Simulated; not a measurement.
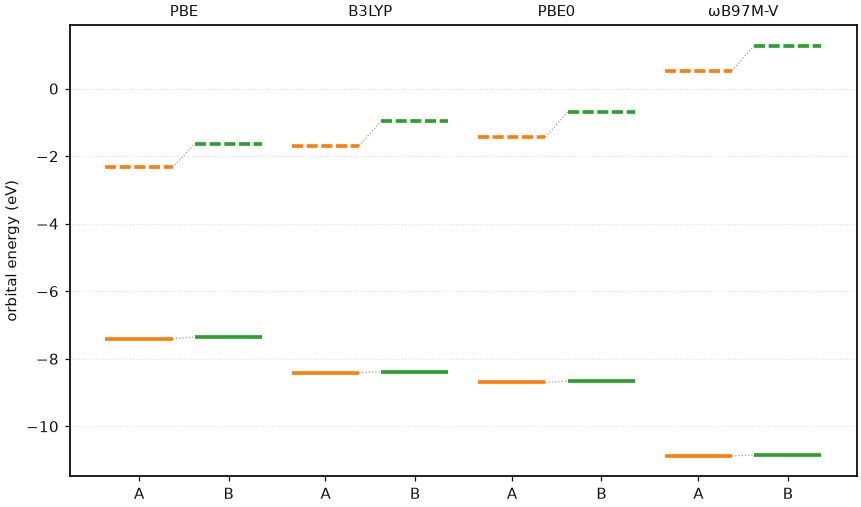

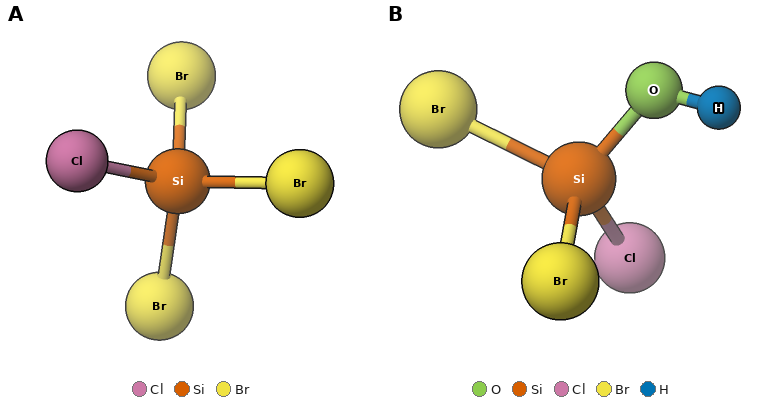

One change: A, SiBr₃Cl (SMILES Cl[Si](Br)(Br)Br), becomes B, SiHOBr₂Cl (SMILES O[Si](Cl)(Br)Br). Br on Si is replaced by OH. HOMO (solid) and LUMO (dashed) computed in def2-TZVPP at PBE0-D4/def2-TZVP geometries, both minima by their frequencies, gas phase. Empty levels above zero depend strongly on the basis.

> What does the change do to HOMO and LUMO?

PBE: the HOMO rises by 0.05 eV, the LUMO rises by 0.70 eV, and the separation goes from 5.07 to 5.73 eV. B3LYP: the HOMO rises by 0.04 eV, the LUMO rises by 0.74 eV, and the separation goes from 6.73 to 7.42 eV. PBE0: the HOMO rises by 0.04 eV, the LUMO rises by 0.75 eV, and the separation goes from 7.26 to 7.97 eV. ωB97M-V: the HOMO rises by 0.03 eV, the LUMO rises by 0.74 eV, and the separation goes from 11.41 to 12.12 eV.

> Do the functionals agree on the effect?

They agree on the direction for both levels; the HOMO shift lies between 0.03 and 0.05 eV and the LUMO shift between 0.70 and 0.75 eV, while the separations themselves differ by up to 6.4 eV between functionals.
